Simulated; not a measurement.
**C3H4ClFNa (charge +1): density, localisation and related maps**

| atom | x (Å) | y (Å) | z (Å) |
| --- | --- | --- | --- |
| C | 2.3826 | 0.2400 | 1.4736 |
| C | 1.1900 | -0.3574 | 1.3979 |
| C | 0.8150 | -1.6603 | 0.7955 |
| Cl | 0.0001 | -2.7745 | 2.0721 |
| F | 0.0654 | 0.2979 | 1.9375 |
| Na | -1.3502 | -0.7568 | 3.3240 |
| H | 3.2725 | -0.2669 | 1.0776 |
| H | 2.4906 | 1.2450 | 1.9044 |
| H | 1.6968 | -2.2134 | 0.4324 |
| H | 0.0605 | -1.5644 | -0.0069 |

Geometry: BLYP-D3(BJ)/def2-SVP.

Level of theory: isolated molecule in a Gaussian basis; Kohn-Sham density functional theory, functional PBE0.

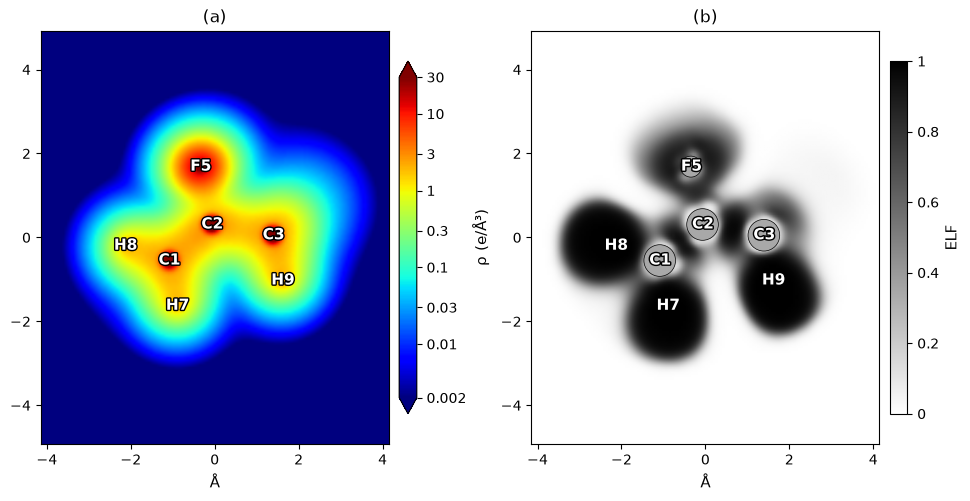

Figure 1. (a) electron density; (b) ELF on the plane of atoms C2, C3 and H9. Grey discs cover the atomic cores in the ELF map.

Question: What do the fields say about this system?

Answer: Atoms in the plane: C, F and H.
C–C (1.34 Å): the density is about 2.3 e/Å³ at the midpoint; the ELF peaks at about 0.90 between the atoms: a short, multiple covalent bond.
C–F (1.41 Å): the density is about 1.9 e/Å³ at the midpoint, with its minimum of 1.4 e/Å³ about 0.5 Å from C; the ELF peaks at about 0.85 between the atoms (a shared but strongly polarised pair).
C–H (1.10 Å): the density is about 2 e/Å³ at the midpoint; the ELF climbs to about 1 towards the hydrogen, as it does in any bond to H: a covalent bond by its length.
C–C (1.48 Å): ρ at the midpoint is about 1.8 e/Å³; the ELF peaks at about 0.95 between the atoms (a shared electron pair).

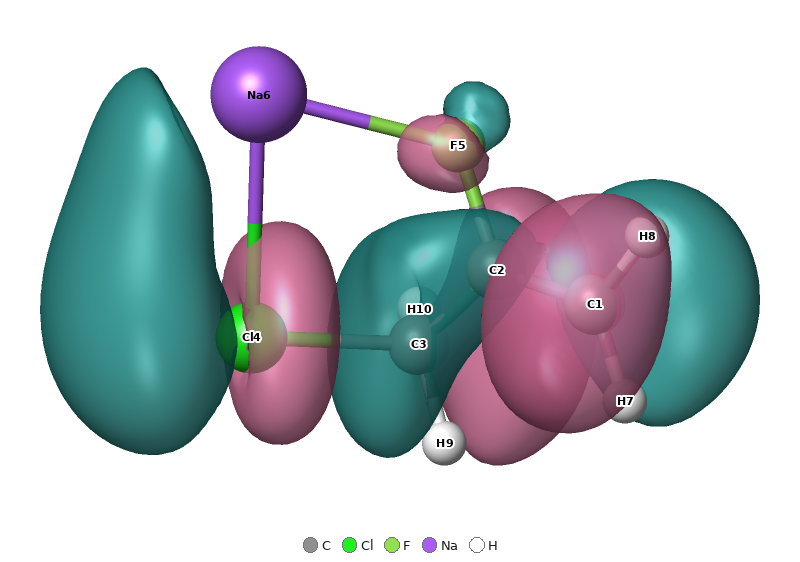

Figure 2. The LUMO at ±0.06 Å⁻³ᐟ² (teal and pink are the two phases), seen at an oblique angle.

Question: Describe this orbital and give its energy.

Answer: It lies mainly on Cl4 (about 25 %), C1 (about 20 %), C3 (about 20 %), C2 (about 15 %) and Na6 (about 10 %). Its energy is −5.38 eV.

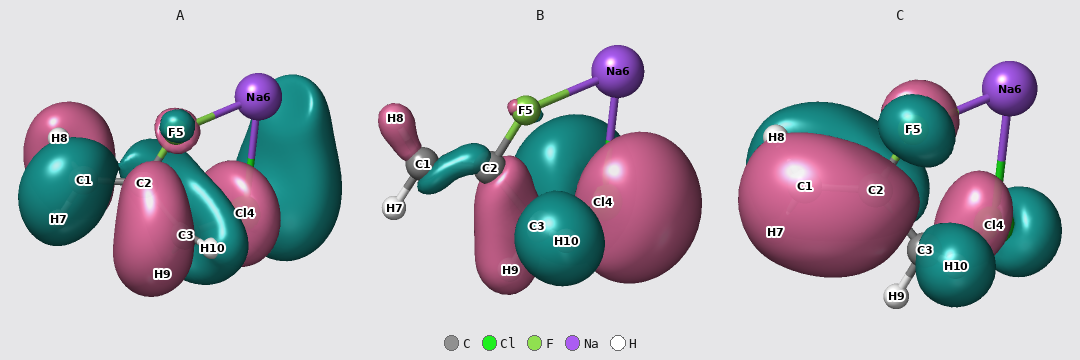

Figure 3. Three frontier orbitals at ±0.06 Å⁻³ᐟ² (teal and pink are the two phases), in no order.

Question: Which picture is the HOMO−1, the HOMO and the LUMO?

Answer: B is the HOMO−1 (−13.32 eV). It lies mainly on Cl4 (about 85 %) and C3 (about 5 %); largely a lone pair of Cl4. C is the HOMO (−12.26 eV). It lies mainly on C1 (about 40 %), C2 (about 35 %), F5 (about 10 %) and Cl4 (about 5 %); π-bonding across C1–C2. A is the LUMO (−5.38 eV). By Hirshfeld shares it lies mainly on Cl4 (about 25 %), C1 (about 20 %), C3 (about 20 %), C2 (about 15 %) and Na6 (about 10 %).

Question: What is the HOMO–LUMO gap?

Answer: 6.88 eV between the orbital energies.

Time and hardware: the run behind this (10 atoms in its input) needed 6.6 s (wall time) on 2 threads of Arm Neoverse V1. Command: `dft run input.yaml --threads 2 --pin off --max-ram 4350MiB --events-out events.jsonl --progress --plain --runs-dir runs`. The host was shared with other jobs. The program was a development build.
